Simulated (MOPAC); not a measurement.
# CH6BNS (SMILES CNBS) at AM1

Aim: the vertical ionisation energy of CH6BNS at AM1, from 2 runs. 

The results are computed with MOPAC 23.2.5.

14 further runs of the same task are left out: 14 set aside as unsound or not needed.

**1. The molecule**

CH6BNS has 10 atoms, charge 0, and is taken as a singlet. As SMILES, `CNBS`. Geometry: optimised at AM1. This is one conformer, not always the lowest.

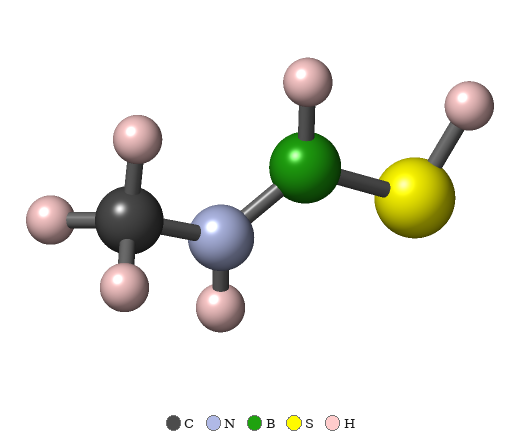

The structure, seen from a chosen angle (carbon dark grey, nitrogen light blue, boron green, sulfur yellow, hydrogen pink).

**2. Vibrational wavenumbers at AM1**

ch6bns.mop

```
AM1 FORCE THERMO THREADS=1 AUX(PRECISION=6)
CH6BNS

C -1.381139 1 0.595909 1 -0.161870 1
N -0.330511 1 -0.371542 1 -0.251577 1
B 0.923711 1 -0.202375 1 0.208538 1
S 2.148139 1 -1.475744 1 0.039804 1
H -1.742600 1 0.876806 1 -1.188393 1
H -2.248812 1 0.177992 1 0.417561 1
H -1.014253 1 1.521045 1 0.356280 1
H -0.570489 1 -1.224510 1 -0.692370 1
H 1.240627 1 0.820516 1 0.746023 1
H 3.116206 1 -0.796190 1 0.630226 1
```

The run is started by

```bash
$ mopac ch6bns.mop
```

ch6bns.out:

```text
MOPAC v23.2.5
AM1 CALCULATION RESULTS
[...]
           Empirical Formula: C H6 N B S  =    10 atoms
      MOLECULAR POINT GROUP   :   Cs
[...]
 DIPOLE           X         Y         Z       TOTAL
 POINT-CHG.    -1.387    -0.641     0.001     1.528
 HYBRID        -0.750     0.595    -0.000     0.957
 SUM           -2.136    -0.047     0.001     2.137
          GRADIENT NORM =   0.11391
[...]
          ZERO POINT ENERGY      49.079 KCAL/MOL
[...]
 FREQUENCY           159.20         C  1 -- N  2         +29.6% (329.9%)      0.0%
[...]
 FREQUENCY           177.72         C  1 -- H  5         +30.4% (295.2%)      0.7%
[...]
 FREQUENCY          3012.54         C  1 -- H  7         +55.1% ( 76.5%)     99.0%
[...]
 FREQUENCY          3097.18         C  1 -- H  7         +44.6% ( 64.4%)     97.9%
[...]
 FREQUENCY          3217.57         B  3 -- H  9         +97.4% ( 99.9%)    100.0%
[...]
 FREQUENCY          3500.44         N  2 -- H  8         +98.5% ( 99.9%)    100.0%
[...]
   TEMP. (K)   PARTITION FUNCTION   H.O.F.    ENTHALPY  HEAT CAPACITY ENTROPY
                                   KCAL/MOL   CAL/MOLE    CAL/K/MOL  CAL/K/MOL
 298.00  VIB.     0.7780D+01                  1793.1094    12.6679    10.0940
         ROT.     0.6018D+05                   888.2803     2.9808    24.8501
         INT.     0.4682D+06                  2681.3897    15.6487    34.9441
         TRA.     0.6271D+27                  1480.4672     4.9680    38.8557
         TOT.                      -42.434    4161.8569    20.6168    73.7998
 200.00  VIB.     0.2944D+01                   760.0855     8.4635     5.9460
         ROT.     0.3309D+05                   596.1613     2.9808    23.6614
[...]
           FORCE CONSTANT IN CARTESIAN COORDINATES (Millidynes/A)
    ATOM   CHEMICAL       X               Y               Z
   NUMBER   SYMBOL  FORCE CONSTANT  FORCE CONSTANT  FORCE CONSTANT
      1       C       10.190637        8.388500        7.621676
      2       N       12.872555       12.267045        1.194702
      3       B        7.953963       10.840449        1.525178
      4       S        4.487731        3.032930        0.164793
      5       H        1.366932        1.634537        3.588230
      6       H        1.364163        1.638164        3.587372
      7       H        1.382084        4.631349        0.642764
      8       H        2.202025        5.760768        0.213671
      9       H        1.426497        4.863883        0.295328
     10       H        0.471208        2.337590        0.046093
[...]
 * JOB ENDED NORMALLY *
[...]
```

Wall time 0.1 s (1 thread of Arm Neoverse V2, shared host).

**3. The doublet cation: the energy at AM1**

job.mop

```
AM1 DISP UHF CHARGE=1 1SCF THREADS=1 AUX(PRECISION=6)
CH6BNS, AM1

C     -1.381139 1     0.595909 1    -0.161870 1
N     -0.330511 1    -0.371542 1    -0.251577 1
B      0.923711 1    -0.202375 1     0.208538 1
S      2.148139 1    -1.475744 1     0.039804 1
H     -1.742600 1     0.876806 1    -1.188393 1
H     -2.248812 1     0.177992 1     0.417561 1
H     -1.014253 1     1.521045 1     0.356280 1
H     -0.570489 1    -1.224510 1    -0.692370 1
H      1.240627 1     0.820516 1     0.746023 1
H      3.116206 1    -0.796190 1     0.630226 1
```

The run is started by

```bash
$ mopac job.mop
```

job.out:

```text
MOPAC v23.2.5
AM1 CALCULATION RESULTS
[...]
           Empirical Formula: C H6 N B S  =    10 atoms
      MOLECULAR POINT GROUP   :   Cs
[...]
     SCF FIELD WAS ACHIEVED
[...]
                              SUM =        160.89051 KCAL/MOL = FINAL HEAT OF FORMATION
          TOTAL ENERGY            =       -674.70534 EV
          ELECTRONIC ENERGY       =      -2085.24061 EV
          CORE-CORE REPULSION     =       1410.53526 EV
          COSMO AREA              =        116.58 SQUARE ANGSTROMS
          COSMO VOLUME            =        101.22 CUBIC ANGSTROMS
          IONIZATION POTENTIAL    =         15.534115 EV
          ALPHA SOMO LUMO (EV)    =        -16.138 -5.428
          BETA  SOMO LUMO (EV)    =        -15.534 -8.463
          NO. OF ALPHA ELECTRONS  =         12
          NO. OF BETA  ELECTRONS  =         11
          MOLECULAR WEIGHT        =         74.9351         POINT GROUP:  Cs
[...]
                             CARTESIAN COORDINATES
   1    C       -1.381139000     0.595909000    -0.161870000
   2    N       -0.330511000    -0.371542000    -0.251577000
   3    B        0.923711000    -0.202375000     0.208538000
   4    S        2.148139000    -1.475744000     0.039804000
   5    H       -1.742600000     0.876806000    -1.188393000
   6    H       -2.248812000     0.177992000     0.417561000
   7    H       -1.014253000     1.521045000     0.356280000
   8    H       -0.570489000    -1.224510000    -0.692370000
   9    H        1.240627000     0.820516000     0.746023000
  10    H        3.116206000    -0.796190000     0.630226000
           Empirical Formula: C H6 N B S  =    10 atoms
[...]
              NET ATOMIC CHARGES AND DIPOLE CONTRIBUTIONS
  ATOM NO.   TYPE          CHARGE      No. of ELECS.   s-Pop       p-Pop
    1          C          -0.140932        4.1409     1.23940     2.90153
    2          N          -0.119671        5.1197     1.45945     3.66022
    3          B          -0.199428        3.1994     1.21866     1.98077
    4          S           0.674182        5.3258     1.86963     3.45619
    5          H           0.142024        0.8580     0.85798
    6          H           0.141963        0.8580     0.85804
    7          H           0.135549        0.8645     0.86445
    8          H           0.231591        0.7684     0.76841
    9          H           0.085078        0.9149     0.91492
   10          H           0.049643        0.9504     0.95036
 DIPOLE           X         Y         Z       TOTAL
 POINT-CHG.     0.814    -1.323    -0.319     1.585
 HYBRID        -0.137     0.763     0.285     0.826
 SUM            0.677    -0.560    -0.034     0.879
[...]
                    (S**2)  =    0.811713
[...]
 * JOB ENDED NORMALLY *
[...]
```

Run time: 0.02 s. Hardware: 1 thread of Arm Neoverse V2, shared host.

**4. Summary of results**

Level: AM1.

| quantity | value |
| --- | --- |
| run 2, AM1: heat of formation | -42.4 kcal/mol |
| run 2, AM1: lowest harmonic wavenumber | 159 cm⁻¹ |
| run 2, AM1: highest harmonic wavenumber | 3500 cm⁻¹ |
| run 2, AM1: zero-point energy | 205.3 kJ/mol |
| doublet cation: total energy | -24.79496 Eh |
| doublet cation: HOMO energy (over α and β) | -15.53 eV |
| doublet cation: LUMO energy (over α and β) | -8.46 eV |
| doublet cation: heat of formation | 160.9 kcal/mol |
| doublet cation: ⟨S²⟩ | 0.812 |
| vertical ionisation energy (to the doublet cation) | 8.817 eV |

Removing an electron at fixed nuclei costs 8.82 eV (203 kcal/mol). All 24 modes (run 2, AM1) are real, so the shape is a minimum at this level.
